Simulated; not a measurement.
# Dielectric response of AlAs (110) films, part 5 of 5

Wanted: ε of zincblende AlAs (110) by finite fields on slabs, and the band edges against the vacuum where run.

Plane-wave DFT, PBE, built-in PAW (set soft_1); PAW set soft_1 (the session's first sound run).

So far. Step 23 (Response with the atoms relaxed, 24 atoms, units 12): The induced dipole is that of a conductor 23.18 Å thick. Step 26 (The bulk crystal): The gap is 1.45 eV.

**27. Band edges against the vacuum, levels PBE**

This step: plane-wave DFT, PBE, built-in PAW (set soft_1); band edges against the vacuum, bulk levels by PBE; PAW set soft_1.

System of this step: AlAs (110), 12 units. The cell holds 24 atoms: 12 Al and 12 As. Its edges and angles: a = 4.002 Å, b = 5.660 Å, c = 40.012 Å, α = 90.0°, β = 90.0°, γ = 90.0°. It derives from AlAs (zincblende AlAs). Vacuum lies along c.

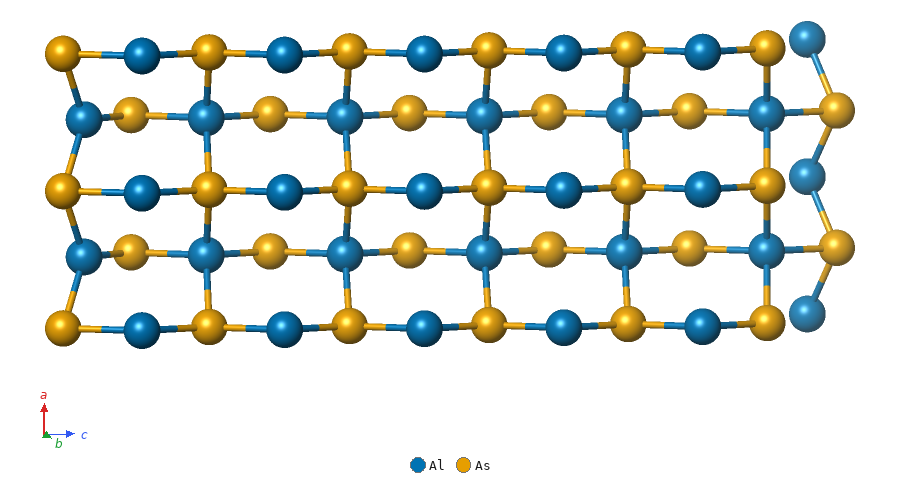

The cell of this step (aluminium blue, arsenic orange). 2×1×1 cells are drawn. Some periodic images of atoms are drawn too.

The averaged potential in the middle of the thickest slab ties the bulk's levels to the vacuum level.

align.yaml reads:

```yaml
surface:
  bulk: { run: bulk.run }
  slab: { run: end12.run, axis: 3 }
  face: plus
  period: 2.00111
```

Launch:

```sh
$ dft align-bands align.yaml -- --threads 4 --pin off
```

Numbers of over 12 decimals in the logs are rounded to 6 here.

The log of the run:

```text
plus face
ionisation energy 5.163 eV
electron affinity 3.718 eV
  bulk: levels by pbe on the potential of pbe; from 19.01 to 21.01 Å its average varies by 0.0490 eV and climbs by -0.0000; the bulk's density to 1.96 % (its layers are strained against the bulk's: take a thicker slab or side, or run the bulk at their strain)
  vacuum: slopes by 0.0000 eV/Å; line-up 6.2356 eV
  the slab's own level stands -0.051 eV from the bulk's
  of the slab's run: its band edges are its mesh's, and a band can turn off it. A run with kpoints.band_path: { path: [VBM, CBM], npoints: 1 } finds the zone's; the potential's macroscopic average varies by 0.0490 eV from 19.006 to 21.007 Å, more than 0.03 eV: the crystal is too thin there to have an interior, or the window reaches out of it, or the period is not the layers'
```

Wall time 0.06 s (4 threads of AMD EPYC 9R14 (Zen 4), shared host).

Numbers from this step:

```yaml
ionisation_energy: 5.163 eV
electron_affinity: 3.718 eV
slab_level_shift: -0.05084 eV
```

Check by hand: ionisation energy less affinity, 5.16 − (3.72) = 1.45 eV, is the bulk gap at this level.

The program warns that the averaged potential varies by 0.05 eV in the slab's middle, which these edges carry as an error.

**28. The bulk with HSE06, k-mesh 6×6×6**

This step: plane-wave DFT, HSE06, built-in PAW (set soft_1); PAW set soft_1.

System of this step: zincblende AlAs. The structure is cubic, space group F-43m (No. 216). The conventional cell has a = 5.660 Å, b = 5.660 Å, c = 5.660 Å, α = 90.00°, β = 90.00°, γ = 90.00°. Nearest to Al lie 4 As at 2.45 Å. Nearest to As lie 4 Al at 2.45 Å. Farther neighbours are not listed.

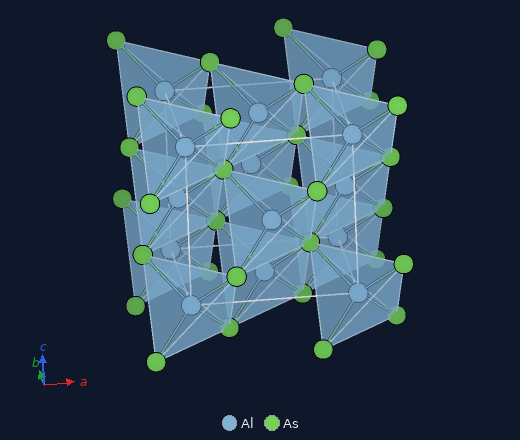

The cell of this step (aluminium light blue, arsenic green). Some periodic images of atoms are drawn too.

A hybrid functional removes part of the gap error, and is affordable in the small bulk cell.

input.yaml reads:

```yaml
crystal:
  lattice:
    - [0.0, 2.83, 2.83]
    - [2.83, 0.0, 2.83]
    - [2.83, 2.83, 0.0]
  atoms:
    - { symbol: Al, position: [0.0, 0.0, 0.0] }
    - { symbol: As, position: [0.25, 0.25, 0.25] }
kpoints:
  mp_grid: { grid: [6, 6, 6] }
hamiltonian:
  xc: hse06
  pseudopotentials: { kind: paw, paw: { folder: soft_1 } }
scf:
  occupations: { method: fixed }
  convergence: { dr2_threshold: 1.0e-08 }
output:
  eigenvalues: true
checkpoint:
  write: bulk-hse.run
  compress: false
  write_wavefunctions: false
```

Launch:

```sh
$ dft run input.yaml --threads 4 --pin off --max-ram 8192MiB --backend cpu --events-out ev --progress --plain --runs-dir out
```

The log of the run:

```text
[...]
davidson cushion auto → on  (no smearing: the cushion is to keep the highest requested band from converging to the state above it; pin scf.eigensolver.cushion to override)
Crystal: 2 atoms, lattice volume = 45.330 Å³
Basis set: ecut = 420 eV, 893 PW (Γ)
Bands: 13, of which v1, the nominal top of the filled ones, is band 9 counted from 1 (8 counted from 0)
Symmetry: 24 space group operations
[...]
k-points: 16 of 216 (time reversal used)
[...]
SCF iter   1: F=—  HF=-5394.705361 eV  |F-HF|=—  |Δ(HF+E_count)|=         —  Δρ=3.65e-2  dr2=6.75e-1  ethr=1.00e-1  ⟨swp⟩=5.1  Hψ=675  notcnv=0
[...]
SCF iter   4: F=-5394.597003 eV  HF=-5394.597021 eV  |F-HF|=1.72e-5  |Δ(HF+E_count)|=   2.07e-3  Δρ=7.42e-4  dr2=1.47e-4  ethr=4.22e-5  ⟨swp⟩=3.0  Hψ=620  notcnv=0
SCF 1 stopped early in 4 iterations: F = -5394.597003 eV  dr2 = 1.47e-4
[...]
Exchange kernel: α = 0.2500, screened, ω = 0.2079 Å⁻¹, Wigner–Seitz truncation, v(0) = 1046.6363 eV·Å³, q-mesh 6×6×6, nearest image of the exchange supercell L = 24.01 Å, pair-density grid 15×15×15, without the augmentation charges, whose exchange is taken in its separable form by FFT convolution over the k-point mesh (sized by the pseudopotential files, 24×24×24 at the most), smooth part of the exact exchange by density-matrix convolution
Frozen-core exchange: fock
SCF iter   1: F=—  HF=-5396.336665 eV  |F-HF|=—  |Δ(HF+E_count)|=         —  Δρ=4.44e-3  dr2=5.62e-3  ethr=8.17e-6  ⟨swp⟩=6.2  Hψ=987  notcnv=0
[...]
SCF iter   6: F=-5396.333505 eV  HF=-5396.333506 eV  |F-HF|=5.39e-7  |Δ(HF+E_count)|=   4.86e-5  Δρ=5.20e-5  dr2=9.54e-7  ethr=6.25e-10  ⟨swp⟩=5.1  Hψ=946  notcnv=0  defer=2
SCF 2 stopped early in 6 iterations: F = -5396.333505 eV  dr2 = 9.54e-7
hybrid outer 1: dexx = +4.754e-3 eV, tail = 3.19e-5 eV
[...]
Frozen-core exchange: fock
SCF iter   1: F=—  HF=-5396.333770 eV  |F-HF|=—  |Δ(HF+E_count)|=         —  Δρ=5.79e-5  dr2=5.75e-7  ethr=8.86e-7  ⟨swp⟩=2.5  Hψ=490  notcnv=0
[...]
SCF iter   4: F=-5396.333771 eV  HF=-5396.333771 eV  |F-HF|=4.75e-9  |Δ(HF+E_count)|=   2.22e-7  Δρ=4.43e-6  dr2=5.18e-9  ethr=4.42e-11  ⟨swp⟩=4.7  Hψ=805  notcnv=0
SCF 3 converged in 4 iterations: F = -5396.333771 eV  dr2 = 5.18e-9
hybrid outer 2: dexx = +3.166e-7 eV, tail = 2.36e-8 eV, Δε = 3.30e-3 eV (about 1.66e-4 eV left of the loop's levels)
hybrid SCF converged: 2 outer / 10 inner (+4 warm-up), last move |dexx| = 3.17e-7 eV, tail = 2.36e-8 eV
[...]
Free energy (F): -5396.333771 eV
Frozen-core exchange: fock
[...]
Internal energy: -5396.333771 eV  (E = F + TS)
E sigma→0 (E₀):  -5396.333771 eV
Fermi energy:    5.673080 eV
[...]
--- Band table (eV; the first three rows and the last of 16) ---
  k-point 0: bands = [... 5 lower, -7.3794, 5.6731, 5.6731, 5.6731, 8.6316, 10.8354, 10.8354, 10.8354]
  k-point 1: bands = [... 5 lower, -7.0795, 3.4706, 5.3926, 5.3926, 9.3648, 11.3022, 11.3022, 11.7963]
  k-point 2: bands = [... 5 lower, -6.3162, 0.7854, 4.9547, 4.9547, 8.8539, 11.4246, 11.4246, 14.1993]
  k-point 15: bands = [... 5 lower, -5.1260, -0.0145, 2.4822, 2.7726, 9.5743, 10.6106, 13.8638, 14.5812]
```

Wall time 4.6 s (4 threads); peak memory 1.5 GiB; 15 s of CPU time.

Numbers from this step:

```
gap on the k-mesh : 2.079 eV
```

The gap is 2.08 eV.

**29. Band edges against the vacuum, levels HSE06**

This step: plane-wave DFT, PBE, built-in PAW (set soft_1); band edges against the vacuum, bulk levels by HSE06; PAW set soft_1.

System of this step: AlAs (110), 12 units. The cell holds 24 atoms: 12 Al and 12 As. Its edges and angles: a = 4.002 Å, b = 5.660 Å, c = 40.012 Å, α = 90.0°, β = 90.0°, γ = 90.0°. It derives from AlAs (zincblende AlAs). Vacuum lies along c.

The same line-up with the hybrid's levels.

align.yaml reads:

```yaml
surface:
  bulk: { run: bulk.run, levels_from: { run: bulk-hse.run } }
  slab: { run: end12.run, axis: 3 }
  face: plus
  period: 2.00111
```

Launch:

```sh
$ dft align-bands align.yaml -- --threads 4 --pin off
```

The log of the run:

```text
plus face
ionisation energy 5.603 eV
electron affinity 3.525 eV
  bulk: levels by hse06 on the potential of pbe; from 19.01 to 21.01 Å its average varies by 0.0490 eV and climbs by -0.0000; the bulk's density to 1.96 % (its layers are strained against the bulk's: take a thicker slab or side, or run the bulk at their strain)
  vacuum: slopes by 0.0000 eV/Å; line-up 6.2356 eV
  of the bulk's run: of the levels' run: its band edges are its mesh's, and a band can turn off it. A run with kpoints.band_path: { path: [VBM, CBM], npoints: 1 } finds the zone's; its band edges are of a coarser mesh than the slab's or the interface's, whose density can shift them: a run under levels_from is taken as it is
[...]
```

The job ended after 0.07 s (4 threads).

This step gave:

* ionisation energy: 5.603 eV
* electron affinity: 3.525 eV

Check by hand: ionisation energy less affinity, 5.60 − (3.52) = 2.08 eV, is the bulk gap at this level.

The program warns that the averaged potential varies by 0.05 eV in the slab's middle, which these edges carry as an error.

**30. The same run with other settings**

This step: plane-wave DFT, PBE, built-in PAW.

System of this step: AlAs (110), 5 units. The cell holds 10 atoms: 5 Al and 5 As. Cell: a = 4.002 Å, b = 5.660 Å, c = 26.004 Å, α = 90.0°, β = 90.0°, γ = 90.0°. It derives from AlAs (zincblende AlAs). Vacuum lies along c. The cell carries charge +1.

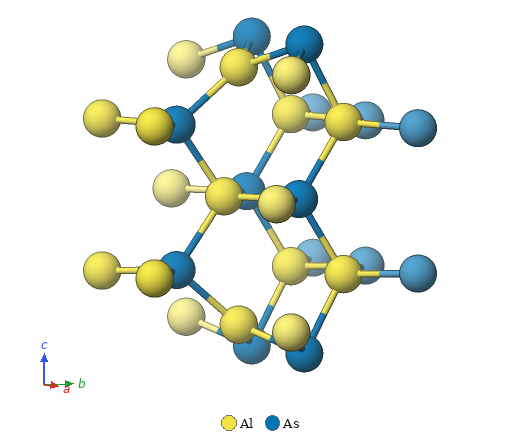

The cell of this step (aluminium yellow, arsenic blue). Some periodic images of atoms are drawn too.

A run with a changed input: it repeats the earlier run at 0.1 V/Å, 5 units with total_charge to 1.

input.yaml reads:

```yaml
crystal:
  lattice:
    - [4.00222438, 0.0, 0.0]
    - [0.0, 5.66, 0.0]
    - [0.0, 0.0, 26.004448763]
  atoms:
    - { symbol: Al, position: [0.5, 0.555760477, 0.3617163676] }
    - { symbol: As, position: [0.0, 0.7637430396, 0.3340533323] }
    - { symbol: Al, position: [0.0, -0.0285333576, 0.4182914552] }
    - { symbol: As, position: [0.5, 0.2267202554, 0.4219274779] }
    - { symbol: Al, position: [0.5, 0.4782874304, 0.4999999958] }
    - { symbol: As, position: [0.0, 0.7363317748, 0.5000000069] }
    - { symbol: Al, position: [0.0, -0.0285333563, 0.5817085423] }
    - { symbol: As, position: [0.5, 0.2267202588, 0.5780725249] }
    - { symbol: Al, position: [0.5, 0.5557604605, 0.638283629] }
    - { symbol: As, position: [0.0, 0.7637430173, 0.6659466682] }
kpoints:
  mp_grid: { grid: [8, 6, 1] }
hamiltonian:
  xc: pbe
  pseudopotentials: { kind: paw, paw: { folder: soft_1 } }
scf:
  occupations: { method: fixed }
  convergence: { dr2_threshold: 1.0e-10 }
efield:
  axis: 3
  dipole_correction: true
  ramp_position: 0.9544
  ramp_width: 0.0913
  amplitude: 0.1
output:
  write_potential: true
  write_density: true
  volumetric_format: npy
total_charge: 1
```

Launch:

```sh
$ dft run input.yaml --threads 4 --pin off --max-ram 8192MiB --backend cpu --events-out ev --progress --plain --runs-dir out
```

The log of the run:

```text
Error: efield: with total_charge ≠ 0 without external_charges — the saw-weighted dipole of a charged cell depends on the ramp position (the isolated-slab reference a dipole correction restores does not exist for a charged slab), so the field energy is ill-defined under the jellium convention; neutralise the cell or drop the efield: block, which crystal.periodic lets a charged slab do
```

It took 0.03 s on 4 threads; peak memory 0.054 GiB.

The input was rejected at the start.

The program's message: “Error: efield: with total_charge ≠ 0 without external_charges — the saw-weighted dipole of a charged cell depends on the ramp position (the isolated-slab reference a dipole correction restores does no …”

**31. Varying the input: basis.ecutwfc = "500 eV"**

This step: plane-wave DFT, PBE, built-in PAW (set soft_1).

Another changed input: it repeats the earlier run at 0.1 V/Å, 5 units with basis.ecutwfc to 500 eV.

input.yaml, as its differences from that of step 30:

```diff
@@ -34,2 +34,3 @@
   volumetric_format: npy
-total_charge: 1
+basis:
+  ecutwfc: "500 eV"
```

The log of the run:

```text
[...]
Crystal: 10 atoms, lattice volume = 589.068 Å³
Basis set: ecut = 500 eV, 14965 PW (Γ)
Bands: 55, of which v1, the nominal top of the filled ones, is band 45 counted from 1 (44 counted from 0)
Symmetry: 2 space group operations
k-points: 20 of 48 (time reversal used)
[...]
SCF iter   1: F=—  HF=-26972.617793 eV  |F-HF|=—  |Δ(HF+E_count)|=         —  Δρ=2.41e-2  dr2=5.65e0  ethr=3.10e-3  p=0.132 e·Å  D=4.06e-2 V/Å  ΔV_dip=-1.06 eV  dr2_dipole=9.96e-4  V_vac-E_F(+/−)=7.64/6.40 eV  ⟨swp⟩=5.2  Hψ=3765  notcnv=0  defer=146
[...]
SCF iter  14: F=-26971.080115 eV  HF=-26971.080115 eV  |F-HF|=1.46e-11  |Δ(HF+E_count)|=  2.26e-10  Δρ=5.91e-8  dr2=1.34e-11  ethr=1.00e-12  p=0.125 e·Å  D=3.83e-2 V/Å  ΔV_dip=-1.00 eV  dr2_dipole=8.37e-14  V_vac-E_F(+/−)=5.84/4.54 eV  ⟨swp⟩=16.1  Hψ=4261  notcnv=0
SCF 1 converged in 14 iterations: F = -26971.080115 eV  dr2 = 1.34e-11
[...]
SCF converged after 14 iterations
[...]
Free energy (F): -26971.080115 eV
[...]
Internal energy: -26971.080115 eV  (E = F + TS)
E sigma→0 (E₀):  -26971.080115 eV
Fermi energy:    -0.829345 eV
Dipole field:    D = 0.038280 V/Å  (p = 0.124615 e·Å, saw-weighted, corrected)
Work function:   not extracted (applied field tilts the vacuum); planar V_es + V_field profile in the machine report
[...]
--- Band table (eV; the first three rows and the last of 20) ---
  k-point 0: bands = [... 41 lower, -1.3966, -1.2513, -1.1258, -0.8293, 0.7527, 0.9930, 1.3520, 1.7966, ... 6 higher]
  k-point 1: bands = [... 41 lower, -1.4898, -1.2273, -1.2092, -1.0207, 0.8538, 1.3845, 1.4284, 1.8304, ... 6 higher]
  k-point 2: bands = [... 41 lower, -1.4840, -1.4595, -1.4160, -1.2140, 1.0742, 1.4061, 1.6372, 1.7722, ... 6 higher]
  k-point 19: bands = [... 41 lower, -2.3581, -1.9688, -1.3962, -1.3583, 0.7066, 1.5686, 1.9981, 2.4007, ... 6 higher]
```

Elapsed: 16 s, on 4 threads; peak memory 1.8 GiB; 62 s of CPU time.

Numbers from this step:

```
gap on the k-mesh       : 0.7242 eV
dipole along the normal : 0.1246 e·Å
```

```
                     quantity  this run  earlier run  difference
dipole along the normal (e·Å)    0.1246       0.1246     -2.0e-6
       gap on the k-mesh (eV)    0.7242       0.7242     -7.3e-5
```

Nothing in the table moves by 0.01 in its unit (for the dipole 0.5 % and 5e-5 e·Å).

**32. Summary of results**

| Property | Result |
| --- | --- |
| electronic ε from the thickness series | 9.51 |
| static ε from the thickness series | 11.5 |
| local electronic ε, middle of 12 units | 9.57 |
| ionisation energy, levels by PBE | 5.16 eV |
| electron affinity, levels by PBE | 3.72 eV |
| ionisation energy, levels by HSE06 | 5.60 eV |
| electron affinity, levels by HSE06 | 3.52 eV |

What this shows: The films give an electronic ε of 9.51 and a static ε of 11.5. The slope of the series and the field inside the thickest film give 9.51 and 9.57, in agreement. Ions raise ε from 9.51 to 11.5. The static value rests on two thicknesses alone. HSE06 levels deepen the valence edge by 0.44 eV on the same PBE surface dipole. The alignment warns that the averaged potential still varies by 0.05 eV in the slab's middle, which the band edges carry as an error. The in-plane lattice constants are held at typed bulk values. Semilocal functionals tend to overestimate the electronic ε a little.

[Logs are printed without paths, hosts, clocks, repeated set-up lines and the standing remarks that a program may print on its own settings, such as how far it seeks lower states.]

[Hosts, paths, dates, database ids (printed as entryN), source tags and the programs' standing remarks are cut or masked in the printed files.]

[Maps of the electrostatic potential energy from the program leave out the sawtooth potential of an applied field or a dipole correction, so their vacuum need not be flat; planar profiles and work functions include it.]
